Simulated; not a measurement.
# Run report: GeNH$_{6}$F, geometry relaxation (part 2 of 2)

GeNH$_{6}$F; RKS B3LYP/def2-SVP. The input holds or restrains some coordinates. It belongs to a series of runs on one base structure; here: pulled along the bonds that form and break, towards end B.

Geometry of the input (Å):
```
Ge -0.5014  0.7269  -0.5273
N  0.4493  -1.1223  0.2723
H  -1.0847  0.0356  -1.7795
H  -1.6687  1.1578  0.2998
H  0.5162  1.7045  -1.0177
H  0.7481  -0.1514  1.1420
F  0.5244  1.0219  1.2945
H  -0.1776  -1.8459  0.5900
H  1.1943  -1.5271  -0.2740
```

Trajectory as extended XYZ, continued:
```
9
Properties=species:S:1:pos:R:3:forces:R:3 step=4 energy=-60812.73076
Ge   -0.5975    1.1381   -0.5134    0.3487  -1.6481  -0.1319
N     0.7118   -1.4810    0.5545   -0.1803  -0.5442  -0.4159
H    -1.0443    0.0667   -1.6993    0.5412   0.2957   1.0220
H    -1.8154    1.2350    0.3207   -1.5171   0.8101  -0.0681
H     0.5648    1.8298   -1.1142    0.2593   1.2464  -1.1302
H     0.8823   -0.6784    1.1343   -0.0038   0.3855   0.1005
F     0.2800    1.3786    1.0469    0.4697  -0.9025   0.3893
H    -0.2083   -1.9115    0.5869    0.2526   0.2165  -0.0207
H     1.2265   -1.5774   -0.3162   -0.1703   0.1406   0.2549
9
Properties=species:S:1:pos:R:3:forces:R:3 step=5 energy=-60813.41211
Ge   -0.5793    1.1346   -0.4842   -0.0097   0.1567   0.0543
N     0.7571   -1.5787    0.5899   -0.0370  -0.5525  -0.2358
H    -0.9614    0.0493   -1.5688    0.4422  -0.3141   0.6056
H    -1.9383    1.3636    0.2296   -0.0551   0.5734  -0.5470
H     0.4922    1.9703   -1.2343   -0.6384   0.4252  -0.1891
H     0.9267   -0.7654    1.1675   -0.1025   0.1922  -0.1059
F     0.3015    1.3109    1.0556    0.2951  -0.8985   0.1044
H    -0.2089   -1.9080    0.5694    0.3262   0.2651  -0.0183
H     1.2103   -1.5766   -0.3247   -0.2207   0.1525   0.3318
9
Properties=species:S:1:pos:R:3:forces:R:3 step=6 energy=-60813.84049
Ge   -0.5626    1.1295   -0.4581   -0.3240   0.6227  -0.2706
N     0.7665   -1.6248    0.5872    0.0557  -0.6363  -0.1517
H    -0.8579   -0.0565   -1.4405    0.3812  -0.1448   0.5761
H    -1.9594    1.4992    0.1291    0.2198   0.2597  -0.4129
H     0.3689    2.0796   -1.2715   -0.5246   0.0730   0.0393
H     0.9513   -0.8249    1.1799   -0.1113   0.1849  -0.1012
F     0.3252    1.2403    1.0674    0.1998  -0.7068   0.0290
H    -0.2200   -1.8859    0.5472    0.3101   0.2317  -0.0172
H     1.1879   -1.5564   -0.3405   -0.2067   0.1160   0.3092
9
Properties=species:S:1:pos:R:3:forces:R:3 step=7 energy=-60814.03377
Ge   -0.5691    1.1130   -0.4523   -0.4218   0.8661  -0.0051
N     0.7733   -1.6456    0.5758   -0.1342  -0.5203   0.1640
H    -0.7932   -0.1255   -1.3453    0.2506  -0.1932   0.3304
H    -1.9730    1.5866    0.0164    0.1629   0.0932  -0.2764
H     0.3065    2.1170   -1.2413   -0.2154  -0.0245   0.0130
H     1.1092   -0.8648    1.1366   -0.2462   0.0019  -0.1686
F     0.2423    1.1283    1.1167    0.1197  -0.4504  -0.1372
H    -0.2535   -1.6893    0.5599    0.6212   0.1273  -0.0066
H     1.1575   -1.6198   -0.3664   -0.1369   0.0999   0.0863
9
Properties=species:S:1:pos:R:3:forces:R:3 step=8 energy=-60814.14151
Ge   -0.5632    1.1191   -0.4366   -0.2692   0.6441  -0.0053
N     0.7670   -1.6609    0.5414    0.1223  -0.5506   0.1083
H    -0.6962   -0.2047   -1.1897    0.0730  -0.1148   0.0863
H    -1.9684    1.6181   -0.0523    0.0015   0.0812  -0.0771
H     0.2658    2.1115   -1.2676   -0.0297   0.0498  -0.0342
H     1.0929   -0.9138    1.1530   -0.1634   0.0171  -0.1482
F     0.2644    1.0990    1.1200    0.0057  -0.1972  -0.1240
H    -0.2553   -1.6771    0.5418    0.3157   0.0457   0.0296
H     1.0931   -1.4912   -0.4099   -0.0559   0.0246   0.1646
9
Properties=species:S:1:pos:R:3:forces:R:3 step=9 energy=-60814.17939
Ge   -0.5918    1.1125   -0.4146   -0.3180   0.5912  -0.0486
N     0.8255   -1.6510    0.4974    0.3454  -0.5533   0.2211
H    -0.7838   -0.2573   -1.0662   -0.0265  -0.0071   0.0102
H    -1.9699    1.7730   -0.1786    0.1101   0.0056   0.0031
H     0.3489    2.0148   -1.2381    0.0169  -0.0755   0.0448
H     1.1620   -0.9021    1.0988   -0.0739   0.0417  -0.0625
F     0.1286    1.0147    1.1919   -0.0944  -0.0050  -0.1470
H    -0.1879   -1.6733    0.5741    0.0242  -0.0058  -0.0041
H     1.0683   -1.4313   -0.4645    0.0162   0.0083  -0.0170
9
Properties=species:S:1:pos:R:3:forces:R:3 step=10 energy=-60814.21095
Ge   -0.6299    1.0975   -0.3867   -0.3511   0.7357  -0.0005
N     0.8959   -1.6307    0.4575    0.3189  -0.3845   0.2387
H    -0.9205   -0.2996   -0.9577   -0.0812   0.1579   0.0326
H    -1.9512    1.9439   -0.2739    0.4426  -0.2655   0.0002
H     0.4517    1.8704   -1.2031   -0.1657  -0.2575   0.2156
H     1.1930   -0.8483    1.0383   -0.0415   0.0028  -0.0329
F    -0.0229    0.9769    1.2736   -0.1746   0.0393  -0.3635
H    -0.1131   -1.7068    0.5643    0.0428  -0.0228  -0.0332
H     1.0970   -1.4034   -0.5123    0.0096  -0.0052  -0.0571
9
Properties=species:S:1:pos:R:3:forces:R:3 step=11 energy=-60814.23610
Ge   -0.6587    1.0837   -0.3645   -0.2876   0.6988  -0.2097
N     0.9631   -1.6017    0.4223    0.0547   0.0545   0.1919
H    -1.0806   -0.3260   -0.8552   -0.0256   0.3710   0.0940
H    -1.8907    2.0785   -0.3171    0.5186  -0.4303   0.0071
H     0.5187    1.7105   -1.2002   -0.3691  -0.3293   0.2978
H     1.1064   -0.7970    1.0477   -0.0818  -0.3364  -0.2590
F    -0.0834    0.9947    1.3063   -0.1519   0.0027  -0.2691
H    -0.0319   -1.8545    0.4964    0.4787   0.1419  -0.1566
H     1.1568   -1.2882   -0.5356   -0.1359  -0.1729   0.3036
9
Properties=species:S:1:pos:R:3:forces:R:3 step=12 energy=-60814.31763
Ge   -0.6937    1.0695   -0.3501   -0.1495   0.3212   0.0611
N     1.0176   -1.5583    0.4029    0.0905  -0.1645   0.0904
H    -1.2525   -0.2931   -0.7910   -0.0466   0.1023   0.0123
H    -1.8001    2.1561   -0.3632    0.1382  -0.1027   0.0116
H     0.5465    1.5178   -1.1559   -0.0854  -0.1076   0.0683
H     1.1032   -0.7560    1.0291   -0.0346  -0.0889  -0.0743
F    -0.1866    0.9693    1.3401   -0.1007   0.0202  -0.2034
H     0.0402   -1.8582    0.4347    0.2129   0.0721  -0.0517
H     1.2250   -1.2471   -0.5467   -0.0247  -0.0522   0.0857
9
Properties=species:S:1:pos:R:3:forces:R:3 step=13 energy=-60814.35158
Ge   -0.7301    1.0472   -0.3336   -0.1030   0.2025   0.0788
N     1.0683   -1.5228    0.3887    0.1182  -0.1667   0.0741
H    -1.4367   -0.2607   -0.7203   -0.0163   0.0308   0.0095
H    -1.7054    2.2399   -0.3970    0.0277  -0.0059   0.0009
H     0.5491    1.3224   -1.1434   -0.0259  -0.0384   0.0111
H     1.0710   -0.7384    1.0407   -0.0194  -0.0345  -0.0432
F    -0.2581    0.9579    1.3649   -0.0539   0.0064  -0.1444
H     0.1103   -1.8660    0.3334    0.0552   0.0038  -0.0040
H     1.3314   -1.1796   -0.5334    0.0175   0.0020   0.0171
9
Properties=species:S:1:pos:R:3:forces:R:3 step=14 energy=-60814.34998 accepted=F
Ge   -0.7593    1.0340   -0.3103   -0.1176   0.1796  -0.0623
N     1.1186   -1.4908    0.3682   -0.3652   0.0023   0.2383
H    -1.5910   -0.2328   -0.6127    0.0737   0.1493   0.0341
H    -1.6094    2.3217   -0.4447    0.0633  -0.1209   0.0003
H     0.5399    1.1332   -1.1434   -0.1582   0.0120   0.0892
H     0.9680   -0.7363    1.0573    0.0800  -0.3992  -0.4121
F    -0.3069    0.9985    1.3950    0.0068  -0.0448  -0.1478
H     0.2089   -1.9494    0.2039    0.4988   0.2761   0.0646
H     1.4313   -1.0781   -0.5133   -0.0816  -0.0544   0.1956
9
Properties=species:S:1:pos:R:3:forces:R:3 step=15 energy=-60814.35881
Ge   -0.7432    1.0384   -0.3256   -0.1370   0.2156   0.0514
N     1.0901   -1.5102    0.3841    0.0104  -0.1797   0.0217
H    -1.5177   -0.2419   -0.6793    0.0226   0.0291   0.0177
H    -1.6626    2.2746   -0.4136    0.0325  -0.0200   0.0031
H     0.5403    1.2406   -1.1506   -0.0358  -0.0306   0.0270
H     1.0373   -0.7415    1.0533   -0.0192  -0.0435  -0.0560
F    -0.2784    0.9651    1.3755   -0.0261  -0.0108  -0.1499
H     0.1464   -1.8868    0.2738    0.1636   0.0570   0.0116
H     1.3878   -1.1383   -0.5174   -0.0109  -0.0171   0.0735
9
Properties=species:S:1:pos:R:3:forces:R:3 step=16 energy=-60814.36264
Ge   -0.7616    1.0359   -0.3193   -0.0470   0.1573   0.1139
N     1.0991   -1.4974    0.3746    0.2330  -0.1564   0.0836
H    -1.5725   -0.2346   -0.6120   -0.0341   0.0252  -0.0102
H    -1.6229    2.3084   -0.4355   -0.0053  -0.0182  -0.0093
H     0.5228    1.1475   -1.1541   -0.0171   0.0266  -0.0268
H     0.9767   -0.7616    1.0689   -0.0177   0.0029  -0.0297
F    -0.2804    0.9910    1.3784   -0.0292  -0.0087  -0.1338
H     0.1885   -1.9069    0.1854   -0.0637  -0.0232  -0.0276
H     1.4503   -1.0823   -0.4863   -0.0189  -0.0056   0.0400
```

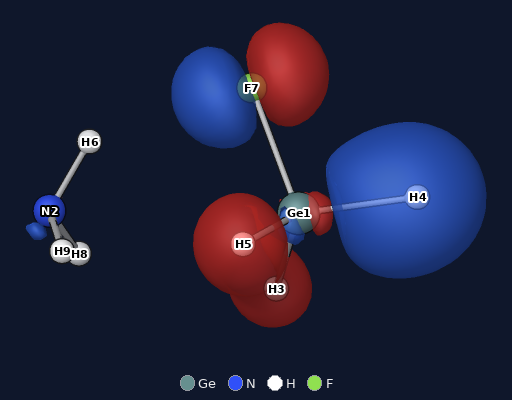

Figure 1. One frontier orbital at ±0.15 Å⁻³ᐟ² (blue and red are the two phases), seen at a tilt. The HOMO−1, at −9.42 eV. It lies mainly on F7 (30 %), Ge1 (30 %) and H4 (25 %).

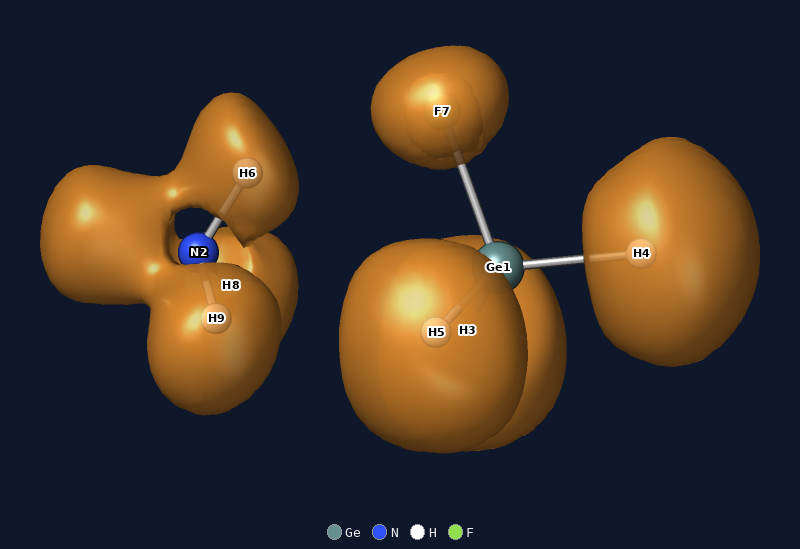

Figure 2. Isosurface of the ELF at 0.8 (orange), seen face on. Core shells and regions of very low density are left out. Values along some short contacts: Ge1···N2 (3.22 Å): the ELF is only about 0.05 between them. Ge–F (1.77 Å): the ELF peaks at about 0.85 in the valence shell of F, 0.5 Å from its nucleus, and is about 0.20 at the midpoint.

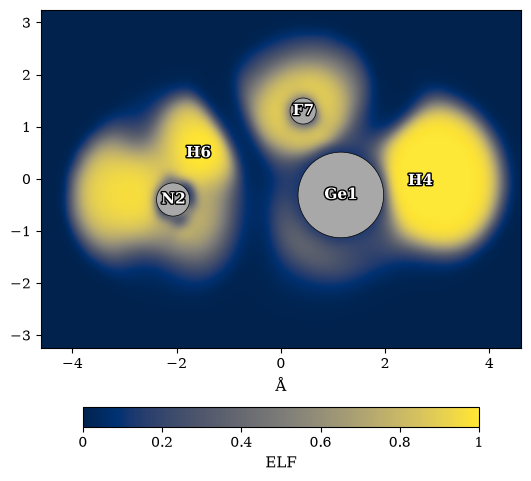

Figure 3. ELF on the plane of atoms H4, Ge1 and F7. Grey discs, where drawn, cover atomic cores. Atoms in the plane: Ge, N, H and F. Ge1···N2 (3.22 Å): the ELF is only about 0.05 between them. Ge–F (1.77 Å): the ELF peaks at about 0.85 in the valence shell of F, 0.5 Å from its nucleus, and is about 0.20 at the midpoint. N–H (1.02 Å): the ELF climbs to about 1 towards the hydrogen, as it does in any bond to H (a covalent bond by its length). Ge–H (1.54 Å): the ELF climbs to about 1 towards the hydrogen.

Run time: the B3LYP/def2-SVP relaxation behind this (9 atoms in its input) took 28 s of wall time on 2 threads of Arm Neoverse V2, with a peak memory of 0.19 GiB. Launch command: `dft run input.yaml --threads 2 --pin off --max-ram 3072MiB --backend cpu --events-out ev --progress --plain --runs-dir out`. The host was shared with other jobs. The program was a development build.
